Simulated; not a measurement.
Run report: CeO2, single-point calculation

System: CeO2 (Fm-3m, 3 atoms in the cell).
Method: DFT PBE, scalar-relativistic, plane waves, PAW, no spin polarisation.

It belongs to a series of runs on one base structure; here: volume 13.650 Å³/atom.

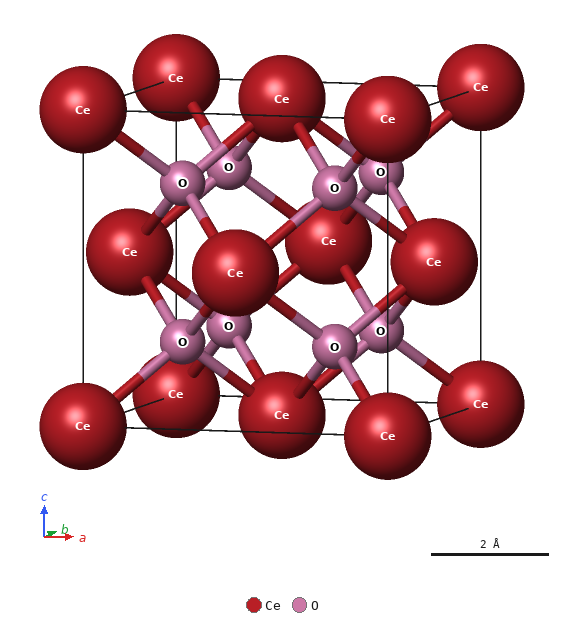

*The input geometry (ball-and-stick view of the cell 4 times as large as that of the calculation, set on its symmetry axes, seen slightly off an axis).*

Near neighbours in the crystal (not all of them lie inside the picture): Ce has 8 O at 2.37 Å; O has 4 Ce at 2.37 Å.

## Key numbers

```csv
quantity,value
outcome,converged
space group (tolerance 0.01 Å),Fm-3m (225)
electrons treated,24
free energy,−7715.8258 eV
Fermi energy,11.608 eV
gap on the k-point mesh,1.89 eV
pressure,−0.69 GPa
largest force (length of the vector),under 0.001 eV/Å
hardware,"8 threads of Arm Neoverse V1, 24 GiB of memory available, shared host"
wall time,0.67 s (CPU time 3.8 s)
peak memory,0.41 GiB
```

## The input
```yaml
crystal:
  lattice:
    - [0.0, 2.7357697013, 2.7357697013]
    - [2.7357697013, 0.0, 2.7357697013]
    - [2.7357697013, 2.7357697013, 0.0]
  atoms:
    - { symbol: Ce, position: [0.0, 0.0, 0.0] }
    - { symbol: O, position: [0.25, 0.25, 0.25] }
    - { symbol: O, position: [0.75, 0.75, 0.75] }
basis:
  ecutwfc: 420
  ecutrho_ratio: 4
kpoints:
  mp_grid: { grid: [12, 12, 12] }
hamiltonian:
  xc: pbe
scf:
  occupations: { method: gaussian, width: 0.05 }
output:
  forces: true
  stress: true
  eigenvalues: true
```

Launch command:
```bash
dft run input.yaml --threads 8 --pin off --max-ram 15360MiB --backend cpu --events-out ev --progress --plain --runs-dir out
```

## Output
```
band count auto-derived: 22 (N_el = 24.0; filled up to band 12; 16 by the electrons, moments and atoms)
Engine: dft, aarch64-unknown-linux-gnu
Pseudopotentials: kind: paw
Pseudopotential: Ce, paw, valence charge 12, recommended cutoff 420 eV (normal), Ce.paw
Pseudopotential: O, paw, valence charge 6, recommended cutoff 420 eV (normal), O.paw
Functional definition: PBE
  parameter kappa = 0.804
  parameter beta = 0.06672455060314922
  exchange = pbe_x(kappa = kappa, mu = beta*pi^2/3)
  correlation = pbe_c(beta = beta)
Crystal: 3 atoms, lattice volume = 40.951 Å³
Basis set: ecut = 420 eV, 821 PW (Γ), exchange–correlation on 54×54×54 points (8 copies of the dense FFT grid, shifted against one another)
Bands: 22, of which v1, the nominal top of the filled ones, is band 12 counted from 1 (11 counted from 0)
Symmetry: 48 space group operations
Space group: Fm-3m (ITA 225), of the structure as read, at distance tolerance 3.4e-5 Å
k-points: 72 of 1728
Non-local potential: Ce, projectors of the file, l = 0: 3, l = 1: 2, l = 2: 2, l = 3: 3
Non-local potential: O, projectors of the file, l = 0: 2, l = 1: 2, l = 2: 1
PAW form: soft (Blöchl's): semilocal exchange-correlation on the pseudo side does not see the compensation charge
PAW one-centre angular grid: Ce, 590 points (default); XC on 64 Gauss nodes
PAW one-centre angular grid: O, 110 points (default); XC on 64 Gauss nodes
Initial density: superposition of atomic densities (neutral atoms: chi_scale 0, normalization atom), corrected by the library's trained network
Initial wavefunctions: pseudopotential atomic-orbital guess
Functional: x = pbe(κ = 0.804, μ = 0.2195149727645171), c = pbe(β = 0.06672455060314922)
SCF iter   1: F=—  HF=-7715.822246 eV  |F-HF|=—  |Δ(HF+E_count)|=         —  Δρ=4.58e-3  dr2=5.86e-3  ethr=1.77e-3  ⟨swp⟩=5.9  Hψ=7778  notcnv=0
preconditioner: auto → none  [insulator: Δε(μ)=1.925 eV  Ē_g=11.673 eV  σ=0.050 eV  W_gap=1.00  n_scr=14 (ndim 8)  ℏωp=27.2 eV  f_vac=0.037  D(μ)=0.00/eV (n_scr^D=0)  ε∞_Penn≈6.4]
SCF iter   2: F=—  HF=-7715.829899 eV  |F-HF|=—  |Δ(HF+E_count)|=   7.65e-3  Δρ=1.07e-2  dr2=5.28e-2  ethr=2.44e-5  ⟨swp⟩=2.3  Hψ=3498  notcnv=0  defer=213
SCF iter   3: F=—  HF=-7715.826429 eV  |F-HF|=—  |Δ(HF+E_count)|=   3.47e-3  Δρ=5.57e-3  dr2=1.41e-2  ethr=2.44e-5  ⟨swp⟩=2.3  Hψ=2766  notcnv=0  defer=213
SCF iter   4: F=—  HF=-7715.825917 eV  |F-HF|=—  |Δ(HF+E_count)|=   5.12e-4  Δρ=2.05e-3  dr2=1.89e-3  ethr=2.44e-5  ⟨swp⟩=2.0  Hψ=1872  notcnv=0  defer=213
SCF iter   5: F=—  HF=-7715.825876 eV  |F-HF|=—  |Δ(HF+E_count)|=   4.10e-5  Δρ=3.41e-4  dr2=5.49e-5  ethr=7.89e-6  ⟨swp⟩=1.0  Hψ=1368  notcnv=0  defer=213
SCF iter   6: F=—  HF=-7715.825826 eV  |F-HF|=—  |Δ(HF+E_count)|=   5.05e-5  Δρ=3.44e-5  dr2=3.49e-7  ethr=2.29e-7  ⟨swp⟩=2.2  Hψ=1765  notcnv=0  defer=213
SCF iter   7: F=-7715.825826 eV  HF=-7715.825826 eV  |F-HF|=8.91e-9  |Δ(HF+E_count)|=   3.24e-7  Δρ=7.31e-6  dr2=2.00e-8  ethr=4.17e-10  ⟨swp⟩=9.0  Hψ=7666  notcnv=0
SCF 1 converged in 7 iterations: F = -7715.825826 eV  dr2 = 2.00e-8
  greatest PAW one-centre occupation: 0.988 electrons in one spin orbital (limit 2), on the Ce atom at site 0 (counted from 0), in its partial waves of l = 0
```

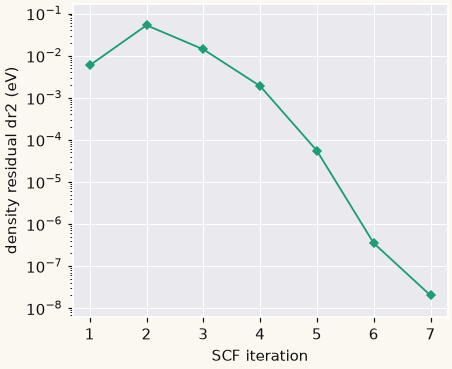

*Convergence of the self-consistent field: density residual dr2 against the SCF iteration.*

The residual comes down, with one marked jump up, by a factor of about 9, at step 2.

```
SCF converged after 7 iterations
Free energy (F): -7715.825826 eV
Harris-Foulkes:  -7715.825826 eV  (|F-HF|=8.91e-9)
Internal energy: -7715.825826 eV  (E = F + TS)
E sigma→0 (E₀):  -7715.825826 eV
Fermi energy:    11.608172 eV
--- Per-component energies (eV) ---
  E_band       = 19.047261
  E_kinetic    = 737.187892
  E_local      = -944.147493  (includes V_loc(G=0)·N_el)
  E_nonlocal   = 32.112088
  E_hartree    = 334.436056
  E_xc         = -379.136571
  E_vxc        = -446.619425  (∫ρ·V_xc dr)
  E_paw        = -5785.985314  (= ΣΔE_a)
  E_vpaw       = -28.359918  (= ΣTr[D̂ρ^β])
  E_aug_tail   = 0.004815  (compensation charges beyond the density's cutoff)
  E_ewald      = -1710.297298
  E_smearing   = -0.000000  (= −TS)
  E_closure    = 0.000000  (closes the sum)
  Σ components = -7715.825826   (vs F -7715.825826, Δ=0.00e0)
--- Forces (eV/Å), atoms counted from 1 ---
  atom   1  Ce    -0.00000000     0.00000000    -0.00000000
  atom   2  O      0.00000000     0.00000000    -0.00000000
  atom   3  O     -0.00000000     0.00000000    -0.00000000
  max |Σ_I F_I| component: 1.39e-17 eV/Å
--- Stress (GPa, compression-positive) ---
       -0.688271       0.000000       0.000000
        0.000000      -0.688271      -0.000000
        0.000000      -0.000000      -0.688271
  P = ⅓ Tr σ = -0.6883 GPa (-6.883 kbar)
--- Band table (eV; the first three rows and the last of 72) ---
  k-point 0: bands = ["-21.8110", "-5.5873", "-4.6429", "-4.0591", "-4.0591", "-4.0591", "6.9749", "6.9749", "6.9749", "10.1027", "10.1027", "10.1027", "12.8529", "12.8529", "12.8529", "13.0779", "13.4786", "13.4786", "13.4786", "16.6728", "16.6728", "17.5134"]
  k-point 1: bands = ["-21.7993", "-5.8587", "-4.6934", "-4.0741", "-4.0741", "-3.7776", "7.0386", "7.0386", "7.1451", "10.0355", "10.0759", "10.0759", "12.8474", "12.8474", "12.8535", "13.0868", "13.4145", "13.4353", "13.4353", "16.7704", "16.7704", "17.7331"]
  k-point 2: bands = ["-21.7668", "-6.3680", "-4.8484", "-4.1147", "-4.1147", "-3.2140", "7.2090", "7.2090", "7.6034", "9.8762", "10.0096", "10.0096", "12.8278", "12.8278", "12.8551", "13.1100", "13.2610", "13.3502", "13.3502", "16.9973", "16.9973", "18.2495"]
  k-point 71: bands = ["-21.5689", "-7.1517", "-7.1517", "-4.6158", "-2.3240", "-2.3240", "7.8335", "8.4383", "9.6336", "9.6336", "9.9921", "10.0525", "12.6177", "12.7253", "12.7253", "12.9571", "12.9571", "12.9874", "13.7023", "16.9038", "18.1151", "19.4779"]
```

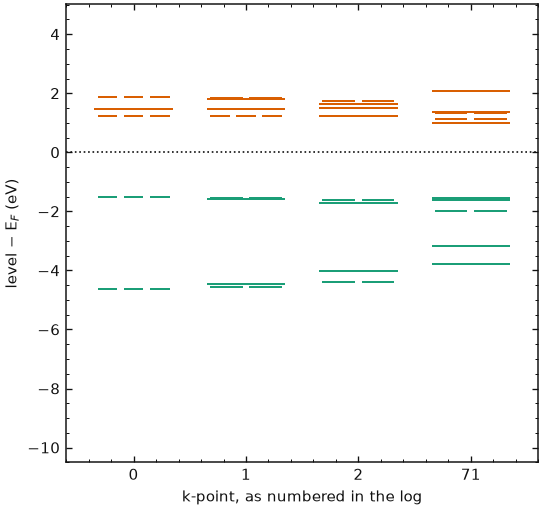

*Kohn–Sham levels near the Fermi level (dotted) at the few k-points that the log prints; levels within 0.02 eV of each other stand side by side.*

Among these points the highest filled and lowest empty levels are 2.51 eV apart; the gap on the full mesh, 1.89 eV, has an edge at a point that isn't printed.
